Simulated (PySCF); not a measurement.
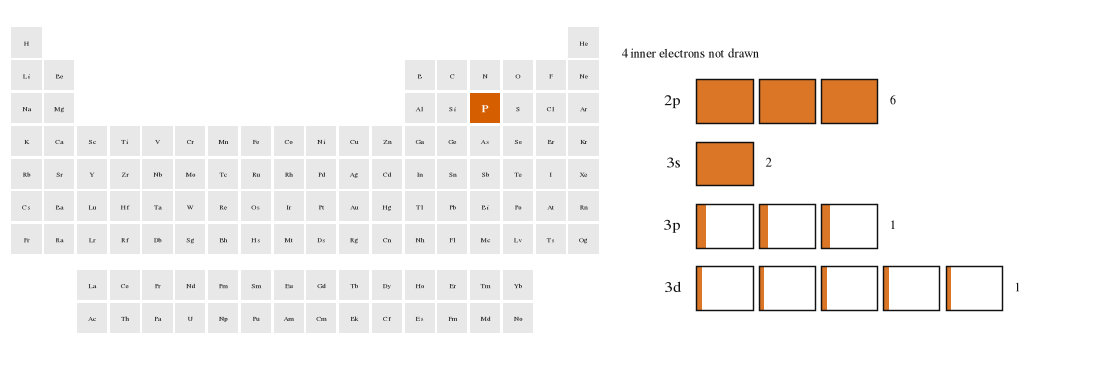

Left, the place of phosphorus in the periodic table; right, the outer shells of the nominal configuration: a box for each of the 2l + 1 orbitals, shaded by the share of the shell that is filled, with the electron count at the right.

# P⁺: atomic calculation

P⁺, configuration 1s2 2s2 2p6 3s2 3p1 3d1, multiplicity 3. Computed at this level: unrestricted PBE, aug-cc-pCVQZ-DK, spin-free X2C-1e, Gaussian nucleus (PySCF).

The input:
```python
from pyscf import gto, scf, dft, mp, cc
import basis_set_exchange as bse
mol = gto.M(atom="P 0 0 0", charge=1, spin=2, symmetry="D2h",
            basis=gto.basis.parse(bse.get_basis("aug-cc-pCVQZ-DK", elements=["P"], fmt="nwchem")),
            nucmod="G")
mf = dft.UKS(mol, xc="PBE").sfx2c1e()
mf.irrep_nelec = {'Ag': (3, 3), 'B2g': (1, 0), 'B1u': (1, 1), 'B2u': (2, 1), 'B3u': (1, 1)}
mf.kernel()
```

The script is an equivalent of what the driver set up; the driver started from orbitals of its own, so the log can be shorter than this script's would be, and it computed the properties (radii, ⟨L²⟩, response) afterwards. It held the occupations shell by shell, which the script's counts by irreducible representation don't always enforce.

Hardware: 1 CPU thread, shared host.

Output (extracts):
```
damping factor = 0
level_shift factor = 0
DIIS = <class 'pyscf.scf.diis.CDIIS'>
diis_start_cycle = 1
diis_space = 10
diis_damp = 0
SCF conv_tol = 1e-09
SCF conv_tol_grad = None
number electrons alpha = 8  beta = 6
XC functionals = PBE
    J. P. Perdew, K. Burke, and M. Ernzerhof.,  Phys. Rev. Lett. 77, 3865 (1996)
    J. P. Perdew, K. Burke, and M. Ernzerhof.,  Phys. Rev. Lett. 78, 1396 (1997)
    J. P. Perdew, K. Burke, and M. Ernzerhof.,  Phys. Rev. Lett. 77, 3865 (1996)
    J. P. Perdew, K. Burke, and M. Ernzerhof.,  Phys. Rev. Lett. 78, 1396 (1997)
cycle= 1 E= -341.165279534963  delta_E= -0.0135  |g|= 0.0251  |ddm|= 0.952
cycle= 2 E= -341.165618242935  delta_E= -0.000339  |g|= 0.0083  |ddm|= 0.16
cycle= 3 E= -341.165675012723  delta_E= -5.68e-05  |g|= 0.00268  |ddm|= 0.0681
cycle= 4 E= -341.165676328569  delta_E= -1.32e-06  |g|= 0.000243  |ddm|= 0.0146
cycle= 5 E= -341.165676338495  delta_E= -9.93e-09  |g|= 1.68e-05  |ddm|= 0.00136
cycle= 6 E= -341.165676338629  delta_E= -1.34e-10  |g|= 6.42e-07  |ddm|= 0.000104
converged SCF energy = -341.165676338629  <S^2> = 2.001665  2S+1 = 3.0011098
```

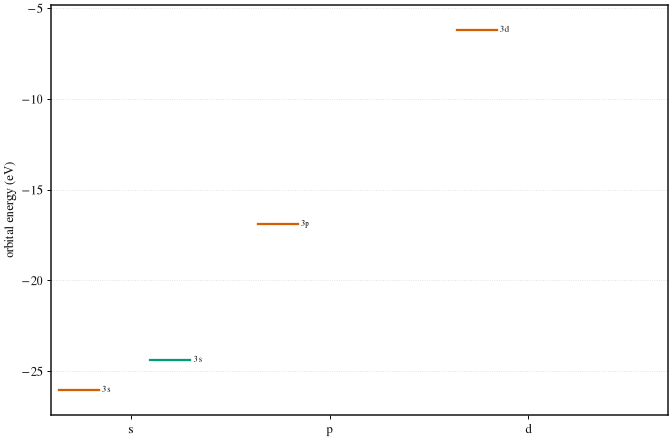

Orbital energies of the mean field, from the top down to −26.0 eV, by angular momentum, α spin at the left of each column and β at the right; ×n counts the orbitals under one label. Empty levels that the record names by l alone aren't drawn. The highest filled orbital is 3d α at −6.19 eV, the lowest empty one p α at −16.6 eV.

Summary:

| quantity | value |
| --- | --- |
| outcome | converged |
| total energy | −341.165676 hartree |
| ⟨S²⟩ | 2.002 |
| ⟨L²⟩ | 8.01 |
| SCF iterations | 6 |
| CPU time | 2.5 s (integrals apart) |

Remarks:

The driver held the occupations shell by shell, and empty p levels lie below the filled 3d. This is not the ground configuration of the species. ⟨L²⟩ departs from that of the intended term, so the determinant mixes terms.
